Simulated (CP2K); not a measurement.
Run report: Al$_{2}$InAs$_{3}$, single-point calculation

The run: single-point calculation of Al$_{2}$InAs$_{3}$ (6 atoms in the cell). Method and program: DFT, PBE, Gaussian and plane waves, basis SZV-MOLOPT-SR-GTH, GTH potentials (CP2K 2026.2).

The structure was built on a prototype by a generator; it need not be a known phase. The geometry comes from this level: r2SCAN (a point of a series of volumes). It belongs to a series of runs on one base structure; here: volume +6%.

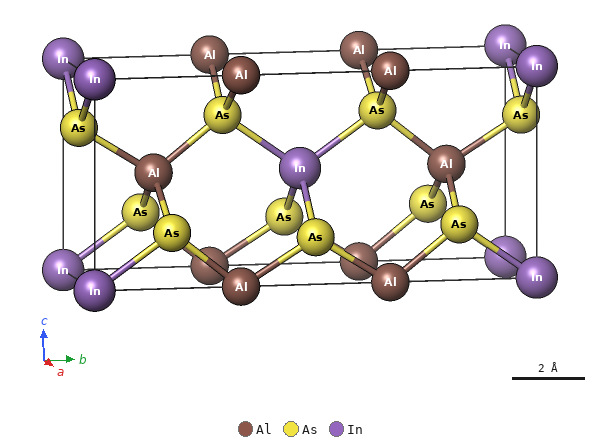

**Figure 1.** The structure as given in the input (ball-and-stick view of the cell 2 times as large as that of the calculation, set on its symmetry axes, seen slightly off an axis). An atom can appear more than once, as a periodic image. Near neighbours in the periodic cell (some may lie outside the picture): Al has 4 As at 2.50 to 2.52 Å; As has 3 Al at 2.51 to 2.52 Å and 1 In at 2.70 Å; In has 4 As at 2.67 to 2.70 Å; As has 2 Al at 2.50 Å and 2 In at 2.67 Å.

## Input file
```
&GLOBAL
 PROJECT run
 RUN_TYPE ENERGY_FORCE
 PRINT_LEVEL LOW
&END GLOBAL
&FORCE_EVAL
 METHOD QS
 STRESS_TENSOR ANALYTICAL
 &DFT
  BASIS_SET_FILE_NAME BASIS_MOLOPT
  POTENTIAL_FILE_NAME GTH_POTENTIALS
  &QS
   EXTRAPOLATION USE_GUESS
  &END QS
  &MGRID
   CUTOFF 350
   REL_CUTOFF 50
  &END MGRID
  &XC
   &XC_FUNCTIONAL PBE
   &END XC_FUNCTIONAL
  &END XC
  &KPOINTS
   SCHEME MONKHORST-PACK 5 5 5
   SYMMETRY F
   FULL_GRID F
  &END KPOINTS
  &SCF
   ADDED_MOS 12
   EPS_SCF 1e-6
   MAX_SCF 80
   &DIAGONALIZATION
   &END DIAGONALIZATION
   &MIXING
    METHOD BROYDEN_MIXING
    ALPHA 0.3
   &END MIXING
   &SMEAR
    METHOD FERMI_DIRAC
    ELECTRONIC_TEMPERATURE [K] 232
   &END SMEAR
   &PRINT
    &ITERATION_INFO
    &END ITERATION_INFO
   &END PRINT
  &END SCF
 &END DFT
 &SUBSYS
  &CELL
   A 7.25819398 0.00000000 0.00000000
   B -4.83223511 5.41579945 0.00000000
   C 3.62426331 -4.87469930 3.97283300
  &END CELL
  &COORD
   SCALED
   Al 0.66878695 0.99995011 0.66883684
   As 0.43842020 0.26320736 0.17521283
   Al 0.33111328 -0.00004989 0.33116316
   As 0.08799453 0.26320736 0.82478717
   In 0.00108526 0.00108526 -0.00000000
   As 0.72259979 0.22259979 0.50000000
  &END COORD
  &KIND Al
   BASIS_SET SZV-MOLOPT-SR-GTH
   POTENTIAL GTH-PBE
  &END KIND
  &KIND As
   BASIS_SET SZV-MOLOPT-SR-GTH
   POTENTIAL GTH-PBE
  &END KIND
  &KIND In
   BASIS_SET SZV-MOLOPT-SR-GTH
   POTENTIAL GTH-PBE
  &END KIND
 &END SUBSYS
 &PRINT
  &STRESS_TENSOR
  &END STRESS_TENSOR
  &FORCES
  &END FORCES
 &END PRINT
&END FORCE_EVAL
```

Launched with:
```bash
cp2k.psmp -i run.inp
```

## Output
```
6ysu09

 CP2K| version string:                                       CP2K version 2026.2
 CP2K|            -lib tblite libvori libbqb
 CP2K| Input file name                                                   run.inp

 GLOBAL| Force Environment number                                              1
 GLOBAL| Cholesky decomposition library                                ScaLAPACK
 GLOBAL| Direct generalized diagonalization requested                          F
 GLOBAL| Matrix multiplication library                                 ScaLAPACK

 GENERATE|  Preliminary Number of Bonds generated:                             0
 GENERATE|  Achieved consistency in connectivity generation.

 *******************************************************************************
 *******************************************************************************
 **                                                                           **
 **     #####                         ##              ##                      **
 **    ##   ##            ##          ##              ##                      **
 **   ##     ##                       ##            ######                    **
 **   ##     ##  ##   ##  ##   #####  ##  ##   ####   ##    #####    #####    **
 **   ##     ##  ##   ##  ##  ##      ## ##   ##      ##   ##   ##  ##   ##   **
 **   ##  ## ##  ##   ##  ##  ##      ####     ###    ##   ######   ######    **
 **    ##  ###   ##   ##  ##  ##      ## ##      ##   ##   ##       ##        **
 **     #######   #####   ##   #####  ##  ##  ####    ##    #####   ##        **
 **           ##                                                    ##        **
 **                                                                           **
 **                                                ... make the atoms dance   **
 **                                                                           **
 **                      J. Chem. Phys. 152, 194103 (2020)                    **
 **                                                                           **
 *******************************************************************************

 TOTAL NUMBERS AND MAXIMUM NUMBERS

  Total number of            - Atomic kinds:                                   3
                             - Atoms:                                          6
                             - Shell sets:                                     6
                             - Shells:                                        13
                             - Primitive Cartesian functions:                 26
                             - Cartesian basis functions:                     30
                             - Spherical basis functions:                     29

  Maximum angular momentum of- Orbital basis functions:                        2
                             - Local part of the GTH pseudopotential:          0
                             - Non-local part of the GTH pseudopotential:      4

 SCF PARAMETERS         Density guess:                                    ATOMIC
                        --------------------------------------------------------
                        max_scf:                                              80
                        max_scf_history:                                       0
                        max_diis:                                              4
                        --------------------------------------------------------
                        eps_scf:                                        1.00E-06
                        eps_scf_history:                                0.00E+00
                        eps_diis:                                       1.00E-01
                        eps_eigval:                                     1.00E-05
                        --------------------------------------------------------
                        level_shift [a.u.]:                             0.000000
                        added MOs                                        12    0
                        --------------------------------------------------------
                        Mixing method:                            BROYDEN_MIXING
                                                charge density mixing in g-space
                        --------------------------------------------------------
                        Smear method:                                FERMI_DIRAC
                        Electronic temperature [K]:                        232.0
                        Electronic temperature [a.u.]:                  7.35E-04
                        Accuracy threshold:                             1.00E-10
                        --------------------------------------------------------
                        No outer SCF

 Extrapolation method: initial_guess

 Number of electrons:                                                         34
 Number of occupied orbitals:                                                 17
 Number of molecular orbitals:                                                29

 Number of orbital functions:                                                 29
 Number of independent orbital functions:                                     29

 SCF WAVEFUNCTION OPTIMIZATION

  ------------------------------------------------------------------------------
     1 NoMix/Diag. 0.30E+00    0.6     1.35311510       -79.2465975195 -7.92E+01
     2 Broy./Diag. 0.30E+00    0.8     0.06326909       -79.6376307022 -3.91E-01
     3 Broy./Diag. 0.30E+00    0.8     0.07680934       -79.5415703792  9.61E-02
     4 Broy./Diag. 0.30E+00    0.8     0.01034643       -79.4719694859  6.96E-02
     5 Broy./Diag. 0.30E+00    0.8     0.00055477       -79.4187309399  5.32E-02
     6 Broy./Diag. 0.30E+00    0.8     0.00199588       -79.4067265327  1.20E-02
     7 Broy./Diag. 0.30E+00    0.8     0.00015628       -79.4048762924  1.85E-03
     8 Broy./Diag. 0.30E+00    0.8     0.00011574       -79.4034586186  1.42E-03
     9 Broy./Diag. 0.30E+00    0.8     0.00002350       -79.4033426744  1.16E-04
    10 Broy./Diag. 0.30E+00    0.8     0.00001495       -79.4033991559 -5.65E-05
    11 Broy./Diag. 0.30E+00    0.8     0.00000293       -79.4034062163 -7.06E-06
    12 Broy./Diag. 0.30E+00    0.8     0.00000150       -79.4033992088  7.01E-06
    13 Broy./Diag. 0.30E+00    0.8     0.00000037       -79.4033971524  2.06E-06

  *** SCF run converged in    13 steps ***

  Electronic density on regular grids:        -33.9999999821        0.0000000179
  Core density on regular grids:               33.9999999937       -0.0000000063
  Total charge density on r-space grids:        0.0000000116
  Total charge density g-space grids:           0.0000000116

  Overlap energy of the core charge distribution:               0.00000000059375
  Self energy of the core charge distribution:               -141.92152125767527
  Core Hamiltonian energy:                                     39.91828263305518
  Hartree energy:                                              36.40011891662729
  Exchange-correlation energy:                                -13.80027744502153
  Electronic entropic energy:                                  -0.00000000000041
  Fermi energy:                                                 0.15957849591069

  Total energy:                                               -79.40339715242096
  Total energy (extrapolated to T->0):                        -79.40339715242075

 ENERGY| Total FORCE_EVAL ( QS ) energy [hartree]            -79.403394319184926

 FORCES| Atomic forces [hartree/bohr]
 FORCES|   Atom     x               y               z               |f|
 FORCES|      1 -9.97287996E-05 -3.79034088E-04  2.10217109E-05   3.92497880E-04
 FORCES|      2 -1.31873359E-03 -2.29144171E-04 -3.70642552E-04   1.38886329E-03
 FORCES|      3 -2.15685645E-04 -3.26814331E-04 -2.10578062E-05   3.92136884E-04
 FORCES|      4  7.07405117E-04 -1.13694484E-03  3.69917452E-04   1.38921002E-03
 FORCES|      5  1.65192249E-04  3.70675701E-04  6.67518143E-07   4.05819418E-04
 FORCES|      6  7.77082940E-04  1.73582311E-03  1.12825449E-07   1.90182538E-03
 FORCES| Sum     1.55322740E-05  3.45613784E-05  1.91479652E-08
 FORCES| Total atomic force                                       3.78911702E-05

 STRESS| Analytical stress tensor [bar]
 STRESS|                        x                   y                   z
 STRESS|      x        9.12644251501E+03  -1.40258240496E+02   5.52103832758E+01
 STRESS|      y       -1.40258240496E+02   8.87472250711E+03  -2.53141992500E+01
 STRESS|      z        5.52103832758E+01  -2.53141992500E+01   9.04173066081E+03
 STRESS| 1/3 Trace                                             9.01429856098E+03
 STRESS| Determinant                                           7.32121382862E+11

 STRESS| Eigenvectors and eigenvalues of the analytical stress tensor [bar]
 STRESS|                        1                   2                   3
 STRESS| Eigenvalues   8.81213153623E+03   9.01992071792E+03   9.21084342878E+03
 STRESS|      x           0.407093884253     -0.309801757990      0.859242364034
 STRESS|      y           0.913381990088      0.135180608418     -0.384004613632
 STRESS|      z           0.002812398831      0.941142430163      0.337998545202
```

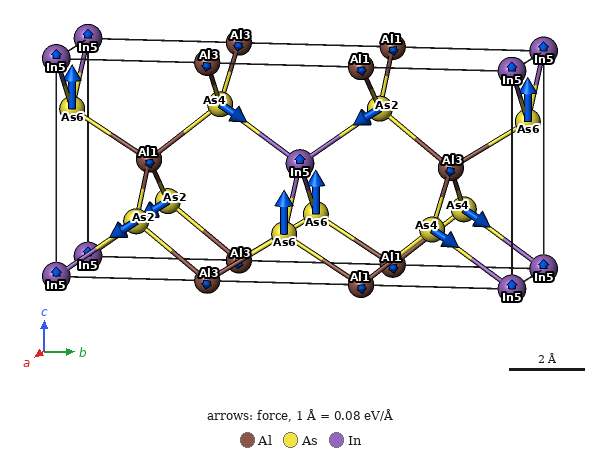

**Figure 2.** Forces on the atoms as blue arrows (ball-and-stick view of the cell 2 times as large as that of the calculation, set on its symmetry axes, seen slightly off an axis; atoms are numbered from 1 in the order of the input). The largest act on As6 (0.10 eV/Å); As2, As4 (0.07 eV/Å). The geometry is not a stationary point of this energy.

## Summary

| quantity | value |
| --- | --- |
| outcome | converged |
| space group (tolerance 0.01 Å) | Imm2 (44) |
| free energy | −2160.6764 eV |
| pressure | 0.90 GPa |
| largest force (length of the vector) | 0.098 eV/Å |
| hardware | 2 threads of Arm Neoverse V1, 24 GiB of memory available, shared host |
| wall time | 12 s (CPU time 22 s) |
| peak memory | 0.43 GiB |
